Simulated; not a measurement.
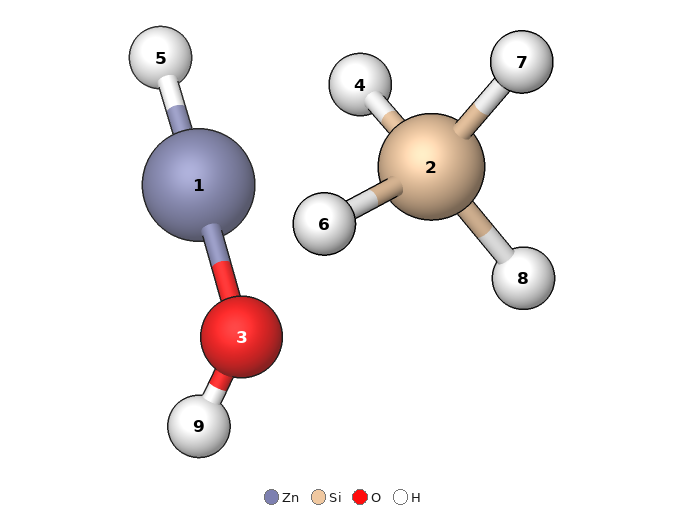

Numbered structure. The computed structure is the end point of a PBE0-D4/def2-TZVP optimisation.

What are the angles O3–Zn1–H5, Zn1–O3–H9?

```tsv
angle	degrees
O3–Zn1–H5	179.0
Zn1–O3–H9	119.1
```

A run of the PBE0-D4/def2-TZVP calculation behind this (9 atoms in its input) took 76 s on 4 threads of Arm Neoverse V2. The host was shared, and the program was a development build.
